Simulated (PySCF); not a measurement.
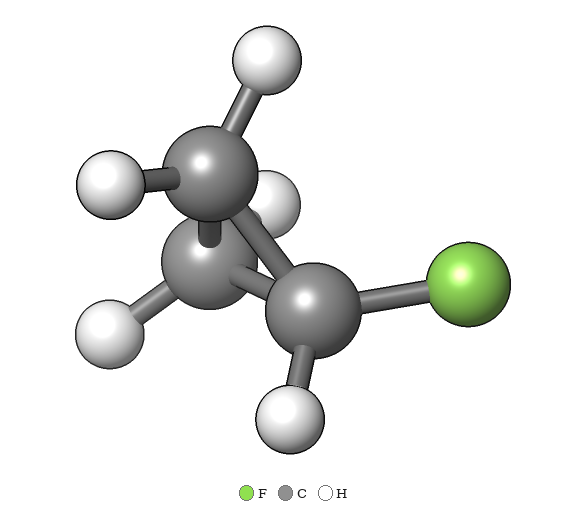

The picture shows a molecular structure as a ball-and-stick model.

The computed structure is the end point of a PBE0-D3(BJ)/def2-SVP optimisation. No frequency run is at hand to confirm it as a minimum.

Describe the molecule.

The molecule is C₃H₅F. Its SMILES string is `FC1CC1`. Independent rings (smallest set): 1 of 3 members. Among its groups: C–F bond. The point group is Cs.

The parts below concern this one geometry. Atoms keep their numbers from picture to picture.

Geometry

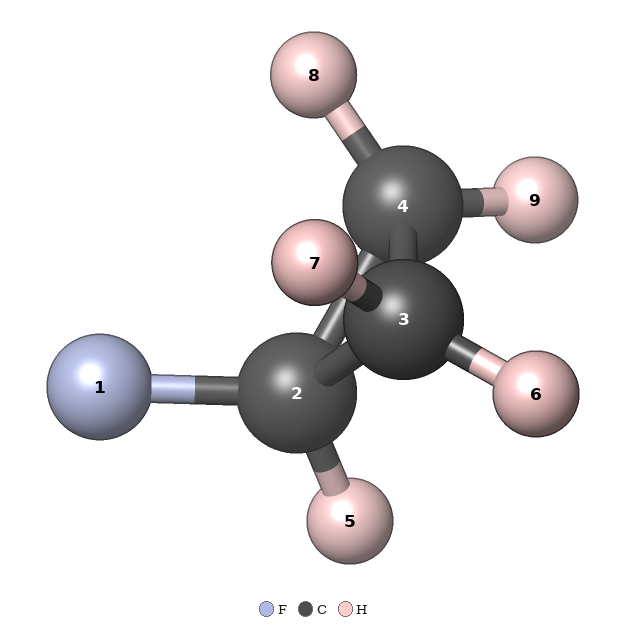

Numbered structure. No frequency run is at hand to confirm it as a minimum.

Give these bond angles: F1–C2–C3, F1–C2–H5, C3–C2–C4, C3–C2–H5, C2–C3–C4, C2–C3–H7, C2–C3–H6, C4–C3–H7, C4–C3–H6.

```tsv
angle	degrees
F1–C2–C3	117.8
F1–C2–H5	111.8
C3–C2–C4	61.1
C3–C2–H5	119.9
C2–C3–C4	59.4
C2–C3–H7	116.2
C2–C3–H6	119.0
C4–C3–H7	116.8
C4–C3–H6	119.4
```

Dipole moment

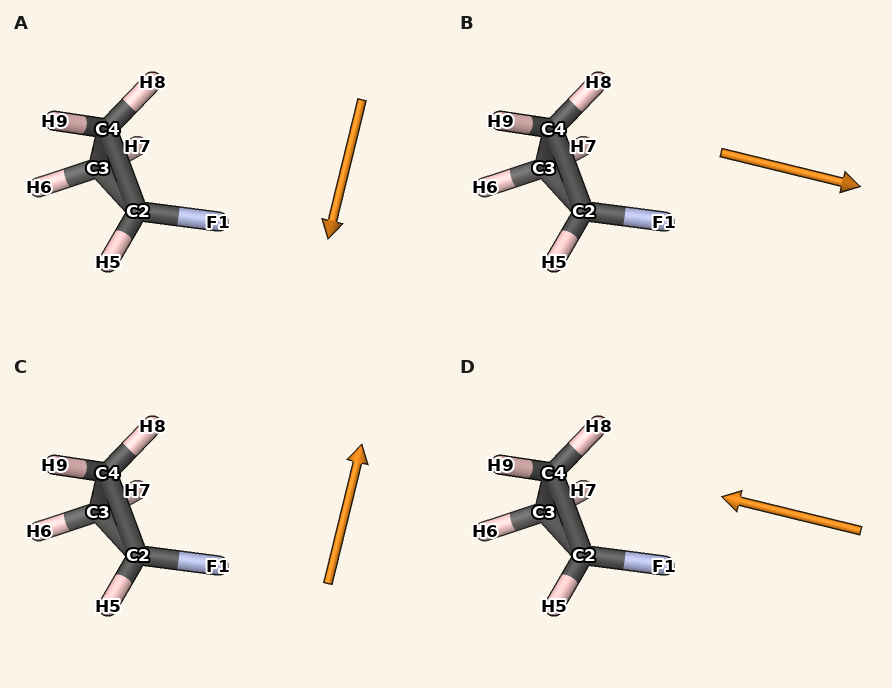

The same molecule four times, each with an arrow. No frequency run is at hand to confirm it as a minimum. Level of theory: B3LYP/def2-SVPD, gas phase (PySCF 2.14.0).

> Which arrow points along the dipole moment, from the negative to the positive end?

D. The dipole moment is 1.79 D; it points from the side of F1 to the side of H6, H9 (the outermost atoms at the two ends).

NMR shielding

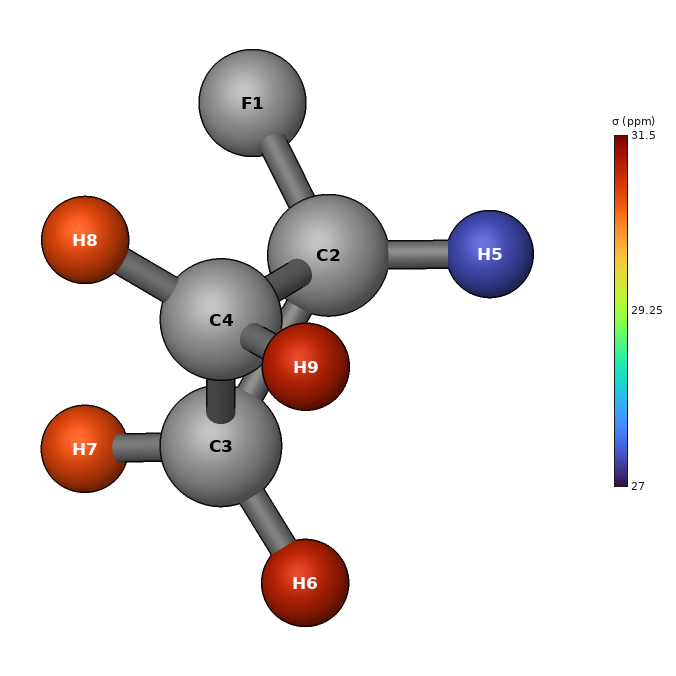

Atoms are coloured by their isotropic NMR shieldings (H only, the others grey). No frequency run is at hand to confirm it as a minimum. Level of theory: GIAO WP04/pcSseg-2 NMR shielding, non-relativistic, gas phase (PySCF 2.14.0).

List the isotropic NMR shieldings of the H atoms.

| atom | σ (ppm) |
| --- | --- |
| H5 | 27.37 |
| H6 | 31.07 |
| H7 | 30.74 |
| H8 | 30.74 |
| H9 | 31.08 |

Spin–spin coupling

No frequency run is at hand to confirm it as a minimum. Level of theory: B3LYP/pcJ-1 indirect spin-spin coupling, non-relativistic, gas phase (PySCF 2.14.0). Isotopes: 13C, 19F, 1H.

Give the spin–spin coupling constants of these pairs, with the number of bonds between them: C3/H7, C4/H9, F1/C4, H6/H7, H7/H8.

```json
{"pair": "C3, H7", "bonds apart": "1", "J (Hz)": "169.8"}
{"pair": "C4, H9", "bonds apart": "1", "J (Hz)": "170.0"}
{"pair": "F1, C4", "bonds apart": "2", "J (Hz)": "8.9"}
{"pair": "H6, H7", "bonds apart": "2", "J (Hz)": "−7.2"}
{"pair": "H7, H8", "bonds apart": "3", "J (Hz)": "13.9"}
```

Density functionals are unreliable for couplings to fluorine, so those rows may be far off.

Wall time of the runs with 9 atoms in the input: WP04/pcSseg-2 NMR shielding, 13 s; PBE0-D3(BJ)/def2-SVP geometry optimisation, 13 s; B3LYP/pcJ-1 indirect spin-spin coupling, 14 s; TDDFT B3LYP/def2-SVPD, 20 s. They ran on one thread (processor not recorded). Each time covers all that its run computed.
